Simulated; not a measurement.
# Run report: C$_{2}$H$_{4}$N (charge −1), nudged elastic band

- system: C$_{2}$H$_{4}$N, charge −1
- method: UKS B3LYP-D4/def2-SVP

One setting was made poor on purpose. It belongs to a series of runs on one base structure; here: band between the two ends. Figures and captions count atoms from 1; the log counts them from 0 in places.

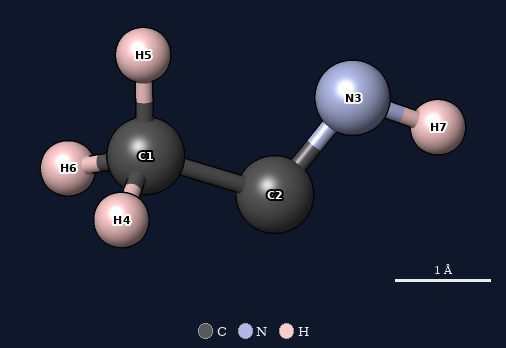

Figure 1. The input geometry (ball-and-stick view, seen at a tilt; atoms are numbered from 1 in the order of the input). Bond lengths as drawn: C–C 1.55 Å, C–H 1.11 to 1.12 Å, C–N 1.31 Å and H–N 1.04 Å.

## Input
```yaml
crystal:
  periodic: [false, false, false]
  atoms:
    - { symbol: C, position_ang: [-0.67473, 0.355973, -0.329476] }
    - { symbol: C, position_ang: [0.111374, -0.652764, 0.547552] }
    - { symbol: "N", position_ang: [1.391346, -0.41918, 0.418013] }
    - { symbol: H, position_ang: [-1.381362, 0.940456, 0.297689] }
    - { symbol: H, position_ang: [-0.019684, 1.073339, -0.892095] }
    - { symbol: H, position_ang: [-1.313065, -0.18624, -1.059415] }
    - { symbol: H, position_ang: [1.88612, -1.111574, 1.017722] }
total_charge: -1
magnetization:
  spin_polarized: true
basis:
  gaussian: { orbitals: def2-SVP }
hamiltonian:
  xc: b3lyp
  dispersion: d4
neb:
  order_check: false
  images: 5
  f_tol: 0.05
  max_iterations: 60
  max_displacement: 0.02
  optimiser: fire
  final_atoms:
    - { symbol: C, position_ang: [-0.56367997, 0.84344209, -0.35602045] }
    - { symbol: C, position_ang: [0.06680598, -0.30678783, 0.10828845] }
    - { symbol: "N", position_ang: [1.35718473, -0.51609082, 0.37190281] }
    - { symbol: H, position_ang: [-1.64647276, 0.85640221, -0.524374] }
    - { symbol: H, position_ang: [0.00596636, 1.75922593, -0.56245629] }
    - { symbol: H, position_ang: [-0.66512818, -1.14816757, 0.26602836] }
    - { symbol: H, position_ang: [1.44532284, -1.488014, 0.69662111] }
  initial_path:
    images:
      - { positions_ang: [[-0.67473, 0.355973, -0.329476], [0.111374, -0.652764, 0.547552], [1.391346, -0.41918, 0.418013], [-1.381362, 0.940456, 0.297689], [-0.019684, 1.073339, -0.892095], [-1.313065, -0.18624, -1.059415], [1.88612, -1.111574, 1.017722]] }
      - { positions_ang: [[-0.66328525, 0.42839485, -0.37217857], [0.07222357, -0.64798059, 0.46456438], [1.36091539, -0.41398303, 0.41400406], [-1.39387161, 0.96964572, 0.25562223], [0.01036361, 1.17157973, -0.84406616], [-1.22656912, -0.36656988, -0.89957974], [1.8402224, -1.1410768, 0.98162379]] }
      - { positions_ang: [[-0.6518405, 0.50081671, -0.41488114], [0.03307314, -0.64319717, 0.38157677], [1.33048479, -0.40878606, 0.40999512], [-1.40638122, 0.99883543, 0.21355546], [0.04041123, 1.26982047, -0.79603732], [-1.14007324, -0.54689977, -0.73974448], [1.7943248, -1.1705796, 0.94552558]] }
      - { positions_ang: [[-0.64039575, 0.57323856, -0.4575837], [-0.00607728, -0.63841376, 0.29858915], [1.30005418, -0.40358909, 0.40598619], [-1.41889083, 1.02802515, 0.1714887], [0.07045884, 1.3680612, -0.74800847], [-1.05357736, -0.72722965, -0.57990923], [1.7484272, -1.2000824, 0.90942737]] }
      - { positions_ang: [[-0.61482382, 0.6633064, -0.42372929], [0.01821714, -0.52787178, 0.23515559], [1.3190977, -0.44108967, 0.39462506], [-1.49475147, 0.9708175, -0.06046553], [0.04896135, 1.49844944, -0.68615775], [-0.9240943, -0.86754229, -0.29793003], [1.64739241, -1.2960596, 0.83849195]] }
      - { positions_ang: [[-0.5892519, 0.75337425, -0.38987487], [0.04251156, -0.41732981, 0.17172202], [1.33814121, -0.47859025, 0.38326394], [-1.57061211, 0.91360985, -0.29241976], [0.02746385, 1.62883769, -0.62430702], [-0.79461124, -1.00785493, -0.01595083], [1.54635763, -1.3920368, 0.76755653]] }
      - { positions_ang: [[-0.56367997, 0.84344209, -0.35602045], [0.06680598, -0.30678783, 0.10828845], [1.35718473, -0.51609082, 0.37190281], [-1.64647276, 0.85640221, -0.524374], [0.00596636, 1.75922593, -0.56245629], [-0.66512818, -1.14816757, 0.26602836], [1.44532284, -1.488014, 0.69662111]] }
```

Run on 1 thread of Arm Neoverse V1, 24 GiB of memory available, shared host.

Launched with:
```bash
dft run input.yaml --threads 1 --pin off --max-ram 2048MiB --backend cpu --events-out ev --progress --plain --runs-dir out
```

## What the program printed
```
Engine: dft, aarch64-unknown-linux-gnu
Functional definition: B3LYP
  parameter a0 = 0.2
  parameter ax = 0.72
  parameter ac = 0.81
  exchange = (1 - a0 - ax)*slater_x + ax*b88_x + a0*exact_x
  correlation = (1 - ac)*vwn_rpa_c + ac*lyp_c
712 factors; integrals over basis functions are off by at most 2.1e-4 eV
mean field evaluation 1: about -3622.2916 eV, gradient 1.8e1 eV
mean field evaluation 2: about -3621.1990 eV, gradient 2.4e1 eV
mean field evaluation 4: about -3624.0348 eV, gradient 1.7e0 eV
mean field evaluation 8: about -3624.0709 eV, gradient 5.0e-2 eV
mean field -3624.07092682 eV, -133.1821500771 hartree, gradient 1.5e-5 eV, S^2 0.000000; 0 other end points of the search recorded, 0 dependent functions left out
the calculation of the forces begins
reference -3624.07113927 eV, -133.1821578846 hartree; 12, 12 occupied and 50, 50 virtual orbitals, 712 factors
712 factors; integrals over basis functions are off by at most 1.3e-3 eV
mean field evaluation 16: about -3622.2868 eV, gradient 2.4e1 eV
mean field -3625.02698026 eV, -133.2172843932 hartree, gradient 5.1e-5 eV, S^2 0.000000; 0 other end points of the search recorded, 0 dependent functions left out
[... from here on the field's lines of each further geometry are left out, up to the last ...]
NEB iter   1: max|band force component| = 4.956e0 eV/Å  barrier→ = 2.2747 eV  barrier← = 3.2366 eV  Δτ_max = 0.0200 Å  (200 SCF iters)
NEB iter   2: max|band force component| = 3.447e0 eV/Å  barrier→ = 2.2069 eV  barrier← = 3.1688 eV  Δτ_max = 0.0200 Å  (159 SCF iters)
NEB iter   3: max|band force component| = 2.476e0 eV/Å  barrier→ = 2.1457 eV  barrier← = 3.1076 eV  Δτ_max = 0.0200 Å  (161 SCF iters)
NEB iter   4: max|band force component| = 1.801e0 eV/Å  barrier→ = 2.0933 eV  barrier← = 3.0551 eV  Δτ_max = 0.0200 Å  (160 SCF iters)
NEB iter   5: max|band force component| = 1.331e0 eV/Å  barrier→ = 2.0452 eV  barrier← = 3.0070 eV  Δτ_max = 0.0200 Å  (160 SCF iters)
NEB iter   6: max|band force component| = 9.672e-1 eV/Å  barrier→ = 2.0034 eV  barrier← = 2.9652 eV  Δτ_max = 0.0158 Å  (161 SCF iters)
NEB iter   7: max|band force component| = 7.795e-1 eV/Å  barrier→ = 1.9718 eV  barrier← = 2.9337 eV  Δτ_max = 0.0200 Å  (158 SCF iters)
NEB iter   8: max|band force component| = 6.832e-1 eV/Å  barrier→ = 1.9361 eV  barrier← = 2.8979 eV  Δτ_max = 0.0136 Å  (167 SCF iters)
NEB iter   9: max|band force component| = 6.442e-1 eV/Å  barrier→ = 1.9169 eV  barrier← = 2.8787 eV  Δτ_max = 0.0200 Å  (150 SCF iters)
NEB iter  10: max|band force component| = 5.854e-1 eV/Å  barrier→ = 1.8911 eV  barrier← = 2.8529 eV  Δτ_max = 0.0115 Å  (161 SCF iters)
NEB iter  11: max|band force component| = 5.512e-1 eV/Å  barrier→ = 1.8780 eV  barrier← = 2.8398 eV  Δτ_max = 0.0200 Å  (145 SCF iters)
NEB iter  12: max|band force component| = 4.887e-1 eV/Å  barrier→ = 1.8564 eV  barrier← = 2.8183 eV  CI = image 3  Δτ_max = 0.0094 Å  (157 SCF iters)
NEB iter  13: max|band force component| = 4.540e-1 eV/Å  barrier→ = 1.8477 eV  barrier← = 2.8095 eV  CI = image 3  Δτ_max = 0.0182 Å  (140 SCF iters)
NEB iter  14: max|band force component| = 4.185e-1 eV/Å  barrier→ = 1.8303 eV  barrier← = 2.7922 eV  CI = image 3  Δτ_max = 0.0200 Å  (155 SCF iters)
NEB iter  15: max|band force component| = 3.801e-1 eV/Å  barrier→ = 1.8109 eV  barrier← = 2.7727 eV  CI = image 3  Δτ_max = 0.0069 Å  (154 SCF iters)
NEB iter  16: max|band force component| = 3.704e-1 eV/Å  barrier→ = 1.8041 eV  barrier← = 2.7660 eV  CI = image 3  Δτ_max = 0.0134 Å  (140 SCF iters)
NEB iter  17: max|band force component| = 3.424e-1 eV/Å  barrier→ = 1.7916 eV  barrier← = 2.7534 eV  CI = image 3  Δτ_max = 0.0195 Å  (151 SCF iters)
NEB iter  18: max|band force component| = 2.926e-1 eV/Å  barrier→ = 1.7749 eV  barrier← = 2.7368 eV  CI = image 3  Δτ_max = 0.0200 Å  (160 SCF iters)
NEB iter  19: max|band force component| = 2.483e-1 eV/Å  barrier→ = 1.7598 eV  barrier← = 2.7217 eV  CI = image 3  Δτ_max = 0.0047 Å  (158 SCF iters)
NEB iter  20: max|band force component| = 2.524e-1 eV/Å  barrier→ = 1.7566 eV  barrier← = 2.7184 eV  CI = image 3  Δτ_max = 0.0091 Å  (136 SCF iters)
NEB iter  21: max|band force component| = 2.379e-1 eV/Å  barrier→ = 1.7505 eV  barrier← = 2.7124 eV  CI = image 3  Δτ_max = 0.0132 Å  (145 SCF iters)
NEB iter  22: max|band force component| = 1.965e-1 eV/Å  barrier→ = 1.7424 eV  barrier← = 2.7043 eV  CI = image 3  Δτ_max = 0.0168 Å  (151 SCF iters)
NEB iter  23: max|band force component| = 1.572e-1 eV/Å  barrier→ = 1.7334 eV  barrier← = 2.6953 eV  CI = image 3  Δτ_max = 0.0197 Å  (158 SCF iters)
NEB iter  24: max|band force component| = 1.279e-1 eV/Å  barrier→ = 1.7249 eV  barrier← = 2.6867 eV  CI = image 3  Δτ_max = 0.0200 Å  (159 SCF iters)
NEB iter  25: max|band force component| = 1.502e-1 eV/Å  barrier→ = 1.7184 eV  barrier← = 2.6803 eV  CI = image 3  Δτ_max = 0.0023 Å  (159 SCF iters)
NEB iter  26: max|band force component| = 1.469e-1 eV/Å  barrier→ = 1.7180 eV  barrier← = 2.6798 eV  CI = image 3  Δτ_max = 0.0046 Å  (127 SCF iters)
NEB iter  27: max|band force component| = 1.404e-1 eV/Å  barrier→ = 1.7172 eV  barrier← = 2.6790 eV  CI = image 3  Δτ_max = 0.0067 Å  (134 SCF iters)
NEB iter  28: max|band force component| = 1.306e-1 eV/Å  barrier→ = 1.7161 eV  barrier← = 2.6780 eV  CI = image 3  Δτ_max = 0.0088 Å  (138 SCF iters)
NEB iter  29: max|band force component| = 1.171e-1 eV/Å  barrier→ = 1.7149 eV  barrier← = 2.6768 eV  CI = image 3  Δτ_max = 0.0107 Å  (140 SCF iters)
NEB iter  30: max|band force component| = 9.896e-2 eV/Å  barrier→ = 1.7138 eV  barrier← = 2.6756 eV  CI = image 3  Δτ_max = 0.0124 Å  (142 SCF iters)
NEB iter  31: max|band force component| = 7.495e-2 eV/Å  barrier→ = 1.7128 eV  barrier← = 2.6747 eV  CI = image 3  Δτ_max = 0.0151 Å  (150 SCF iters)
the calculation of the forces begins
reference -3624.77171579 eV, -133.2079035968 hartree; 12, 12 occupied and 50, 50 virtual orbitals, 712 factors
712 factors; integrals over basis functions are off by at most 8.5e-4 eV
mean field -3622.35846766 eV, -133.1192183639 hartree, gradient 1.6e-5 eV, S^2 0.000000; 1 other end points of the search recorded, 0 dependent functions left out
the calculation of the forces begins
reference -3622.35868086 eV, -133.1192261988 hartree; 12, 12 occupied and 50, 50 virtual orbitals, 712 factors
NEB iter  32: max|band force component| = 4.992e-2 eV/Å  barrier→ = 1.7122 eV  barrier← = 2.6741 eV  CI = image 3  Δτ_max = 0.0000 Å  (308 SCF iters)
```

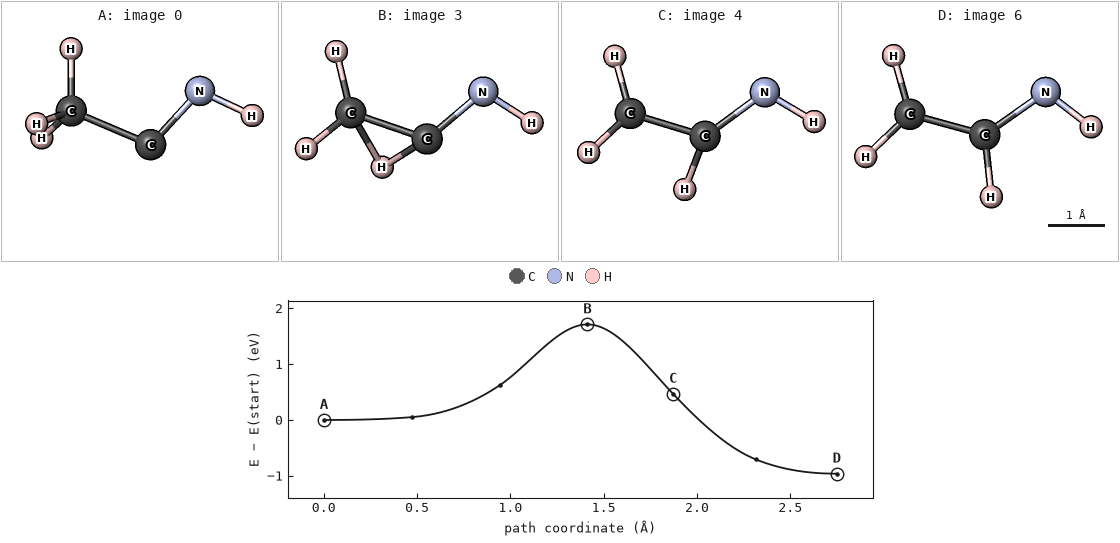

Figure 2. Images of the last band (counted from 0; ball-and-stick, seen at a tilt) above the energy along the path; the line is a cubic interpolation that uses the forces. The highest image is number 3, 1.712 eV above the start and 2.674 eV above the end (the climbing image); the end lies 0.962 eV below the start. The path is 2.75 Å long. The band converged in 32 iterations.

```
Total energy: -3622.52875564 eV, -133.1254763315 hartree
Atom 0 at    -0.596141     0.641651    -0.322635 Å, force     0.005129     0.001575    -0.001245 eV/Å
Atom 1 at     0.076570    -0.404783     0.426769 Å, force     0.009821     0.011183     0.000510 eV/Å
Atom 2 at     1.388197    -0.519298     0.370111 Å, force     0.000734    -0.005840     0.000344 eV/Å
Atom 3 at    -1.609090     0.914553     0.011856 Å, force     0.006061    -0.007009     0.003519 eV/Å
Atom 4 at    -0.033653     1.460810    -0.856485 Å, force    -0.023335     0.001792    -0.006210 eV/Å
Atom 5 at    -0.865884    -0.691697    -0.479256 Å, force     0.010450     0.009842    -0.003778 eV/Å
Atom 6 at     1.640001    -1.401226     0.849629 Å, force    -0.008860    -0.011543     0.006861 eV/Å
Dipole moment:    -0.155355     0.023624    -0.031261 e Å
this run last wrote the band of iteration 32 to [file]
```

## The last band as extended XYZ (Å, eV, eV/Å)
```
7
Properties=species:S:1:pos:R:3:forces:R:3 image=0 energy=-3624.24075
C    -0.6747    0.3560   -0.3295    0.0041  -0.0005   0.0007
C     0.1114   -0.6528    0.5476    0.0007  -0.0023   0.0019
N     1.3913   -0.4192    0.4180    0.0018  -0.0021   0.0018
H    -1.3814    0.9405    0.2977   -0.0023   0.0001  -0.0027
H    -0.0197    1.0733   -0.8921   -0.0014   0.0004  -0.0004
H    -1.3131   -0.1862   -1.0594   -0.0026   0.0025   0.0002
H     1.8861   -1.1116    1.0177   -0.0003   0.0019  -0.0015
7
Properties=species:S:1:pos:R:3:forces:R:3 image=1 energy=-3624.18899
C    -0.6646    0.4232   -0.2797   -0.0227  -0.0663   0.0058
C     0.1336   -0.4661    0.7089    0.0111  -0.0328   0.0351
N     1.3767   -0.5367    0.3111   -0.0277  -0.0222  -0.0117
H    -1.5301    0.9395    0.1835    0.0517   0.0194   0.0659
H    -0.0627    1.1665   -0.8706    0.0281  -0.1146   0.0184
H    -1.0972   -0.3071   -0.9935   -0.1289   0.1267  -0.1797
H     1.8443   -1.2193    0.9403    0.0885   0.0897   0.0662
7
Properties=species:S:1:pos:R:3:forces:R:3 image=2 energy=-3623.61114
C    -0.6322    0.5198   -0.2931   -0.1585  -0.6186   0.1338
C     0.1267   -0.4090    0.6433    0.2329   0.0039   1.1480
N     1.3880   -0.5264    0.3272   -0.0180  -0.1087  -0.2021
H    -1.5941    0.9214    0.0770    0.1228   0.1016   0.3112
H    -0.0777    1.3223   -0.8863   -0.1733  -0.7454  -0.1957
H    -0.9219   -0.4794   -0.7383   -0.3121   1.1485  -1.3657
H     1.7113   -1.3487    0.8702    0.3064   0.2188   0.1706
7
Properties=species:S:1:pos:R:3:forces:R:3 image=3 energy=-3622.52854
C    -0.5961    0.6417   -0.3226    0.0051   0.0016  -0.0012
C     0.0766   -0.4048    0.4268    0.0098   0.0112   0.0005
N     1.3882   -0.5193    0.3701    0.0007  -0.0058   0.0003
H    -1.6091    0.9146    0.0119    0.0061  -0.0070   0.0035
H    -0.0337    1.4608   -0.8565   -0.0233   0.0018  -0.0062
H    -0.8659   -0.6917   -0.4793    0.0104   0.0098  -0.0038
H     1.6400   -1.4012    0.8496   -0.0089  -0.0115   0.0069
7
Properties=species:S:1:pos:R:3:forces:R:3 image=4 energy=-3623.77302
C    -0.5664    0.7708   -0.3324    0.2115   1.0527   0.0026
C     0.0557   -0.3530    0.2240   -0.1456   0.3936  -1.6743
N     1.3602   -0.5240    0.4136   -0.1878  -0.0471   0.2507
H    -1.6261    0.9132   -0.0839   -0.1450  -0.0468  -0.6080
H     0.0026    1.5684   -0.8106    0.1977   0.9161   0.4361
H    -0.8130   -0.9407   -0.2457    0.4265  -1.9842   1.8734
H     1.5871   -1.4346    0.8350   -0.3574  -0.2843  -0.2804
7
Properties=species:S:1:pos:R:3:forces:R:3 image=5 energy=-3624.94743
C    -0.5590    0.8170   -0.3941    0.0243   0.1915  -0.1492
C     0.0612   -0.3249    0.1029    0.0354   0.1102  -0.4167
N     1.3369   -0.5072    0.4362   -0.0676   0.0257   0.0120
H    -1.6426    0.9129   -0.2424   -0.0315   0.0119  -0.4528
H     0.0254    1.6908   -0.6936    0.0332   0.4128   0.3495
H    -0.7253   -1.1245    0.0162    0.2960  -0.6134   0.9355
H     1.5034   -1.4641    0.7749   -0.2897  -0.1387  -0.2784
7
Properties=species:S:1:pos:R:3:forces:R:3 image=6 energy=-3625.20262
C    -0.5637    0.8434   -0.3560    0.0003  -0.0033   0.0010
C     0.0668   -0.3068    0.1083    0.0007   0.0032  -0.0008
N     1.3572   -0.5161    0.3719    0.0024  -0.0007   0.0007
H    -1.6465    0.8564   -0.5244   -0.0045  -0.0001  -0.0013
H     0.0060    1.7592   -0.5625    0.0017   0.0017   0.0002
H    -0.6651   -1.1482    0.2660   -0.0001   0.0007   0.0005
H     1.4453   -1.4880    0.6966   -0.0005  -0.0014  -0.0002
```

## Results in brief

- outcome: converged
- highest image above the start: 1.712 eV
- highest image above the end: 2.674 eV
- wall time: 5.9 min
- peak memory: 0.13 GiB

## Remarks

A deliberately poor setting: step length. Whether the highest image is a saddle point, and of what order, was not checked.
